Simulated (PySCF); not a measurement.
## Property calculation, with input and output: SiNH3OF

System: SiNH3OF, multiplicity 2.
Method: CCSD/STO-3G, UHF (PySCF 2.14.0).

The geometry comes from this level: PBE0-D4/def2-TZVP.

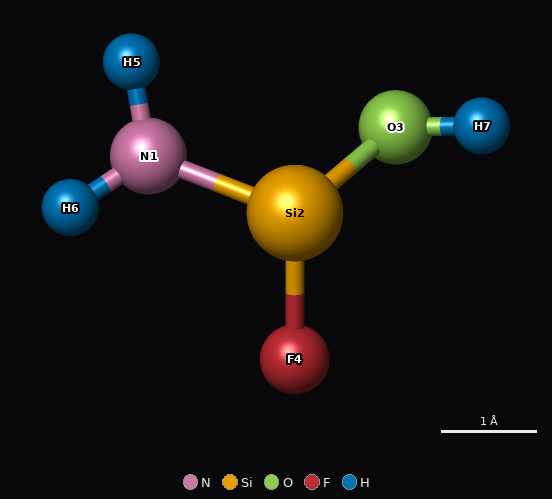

**Figure 1.** The structure as given in the input (ball-and-stick view, seen on its broad side; atoms are numbered from 1 in the order of the input).

### Key numbers

- outcome: converged
- total energy: −513.115267 hartree
- SCF energy: −512.964277 hartree
- correlation energy: −0.150989 hartree
- basis functions: 27
- T1 diagnostic: 0.011
- ⟨S²⟩: 0.758
- hardware: 1 thread of Arm Neoverse V2, 24 GiB of memory available, shared host
- wall time: 2 s
- peak memory: 0.14 GiB

### Input (input.py)
```python
from pyscf import gto, scf, cc

mol = gto.M(
    atom='''
N     -0.880801     2.050920    -0.135682
Si     0.056692    -0.844519     0.907824
O      2.149374    -1.837948    -1.153678
F     -2.440203    -2.560768     0.940328
H      0.423299     3.359744    -0.594508
H     -2.475919     2.838747     0.541218
H      3.283210    -3.134678    -0.591862
''',
    unit='bohr',
    charge=0,
    spin=1,
    basis='sto-3g',
    verbose=3,
    max_memory=1860,
)

mf = scf.UHF(mol)
mf.conv_tol = 1e-10
mf.kernel()
if not mf.converged:
    mf = mf.newton().run(mf.mo_coeff, mf.mo_occ)

mycc = cc.CCSD(mf)
mycc.kernel()
energy = mycc.e_tot
print('Final energy', energy)
mf.analyze()
quad = mf.quad_moment()
dm_corr = mycc.make_rdm1(ao_repr=True)
dip_corr = mf.dip_moment(mol, dm_corr)
```

Command:
```bash
OMP_NUM_THREADS=1 python input.py
```

### The program's output
```
WARN: HOMO -0.0847812115364585 >= LUMO -0.0847812115364585

converged SCF energy = -512.964277416599  <S^2> = 0.75770977  2S+1 = 2.007695
E(UCCSD) = -513.1152667464363  E_corr = -0.1509893298377201
Final energy -513.1152667464363
**** MO energy ****
                             alpha | beta                alpha | beta
MO #1   energy= -67.9860769432299  | -67.9791911397383  occ= 1 | 1
MO #2   energy= -25.8078478739581  | -25.8036567131835  occ= 1 | 1
MO #3   energy= -20.1763971837235  | -20.1716812242295  occ= 1 | 1
MO #4   energy= -15.233061710902   | -15.2285056212806  occ= 1 | 1
MO #5   energy= -5.9793085673546   | -5.96672601676003  occ= 1 | 1
MO #6   energy= -4.01039428287108  | -3.99568860530308  occ= 1 | 1
MO #7   energy= -3.9986064840109   | -3.99458397564562  occ= 1 | 1
MO #8   energy= -3.99826695196729  | -3.98131204769491  occ= 1 | 1
MO #9   energy= -1.43110133973843  | -1.40976035586689  occ= 1 | 1
MO #10  energy= -1.24757207569251  | -1.22451941687688  occ= 1 | 1
MO #11  energy= -1.0575278006703   | -1.03938912261182  occ= 1 | 1
MO #12  energy= -0.656475142557159 | -0.632025323926438 occ= 1 | 1
MO #13  energy= -0.584970766402505 | -0.578876062178244 occ= 1 | 1
MO #14  energy= -0.534587228351213 | -0.509161472345849 occ= 1 | 1
MO #15  energy= -0.502541609162102 | -0.472696172721573 occ= 1 | 1
MO #16  energy= -0.462070653246558 | -0.425661456127134 occ= 1 | 1
MO #17  energy= -0.444447140127301 | -0.412065908666325 occ= 1 | 1
MO #18  energy= -0.405183750910307 | -0.363821320559854 occ= 1 | 1
MO #19  energy= -0.367413023095794 | -0.359261188134429 occ= 1 | 1
MO #20  energy= -0.349052099923764 | -0.298985594303282 occ= 1 | 1
MO #21  energy= -0.198451780755849 | 0.235603540623635  occ= 1 | 0
MO #22  energy= 0.510650111526901  | 0.533863891520895  occ= 0 | 0
MO #23  energy= 0.537496294879784  | 0.585512016933952  occ= 0 | 0
MO #24  energy= 0.550311117325831  | 0.594138560398999  occ= 0 | 0
MO #25  energy= 0.7176210752236    | 0.726694116934743  occ= 0 | 0
MO #26  energy= 0.77589893541381   | 0.784914106376253  occ= 0 | 0
MO #27  energy= 0.804807656701652  | 0.819764827602217  occ= 0 | 0

To work with the spin densities directly, `use mulliken_meta_spin()` only printing them here.

 ** Mulliken spin pop alpha/beta on meta-lowdin orthogonal AOs **
 ** Mulliken Spin Density (per atom)  **
spin density of  0 N =      0.12986
spin density of  1 Si =      0.65453
spin density of  2 O =      0.13836
spin density of  3 F =      0.10586
spin density of  4 H =     -0.00884
spin density of  5 H =     -0.00913
spin density of  6 H =     -0.01064
 ** Mulliken pop alpha/beta on meta-lowdin orthogonal AOs **
 ** Mulliken atomic charges   ( Nelec_alpha | Nelec_beta ) **
charge of  0N =     -0.44926  (     3.78956      3.65970 )
charge of  1Si =      0.75883  (     6.94785      6.29332 )
charge of  2O =     -0.36985  (     4.25411      4.11574 )
charge of  3F =     -0.27702  (     4.69144      4.58558 )
charge of  4H =      0.10783  (     0.44166      0.45050 )
charge of  5H =      0.10654  (     0.44217      0.45129 )
charge of  6H =      0.12293  (     0.43321      0.44385 )
Dipole moment(X, Y, Z, Debye):  1.35141,  0.46766,  2.20775
Traceless quadrupole moment (Debye*A):

Dipole moment(X, Y, Z, Debye):  1.08565,  0.42469,  1.72865
```
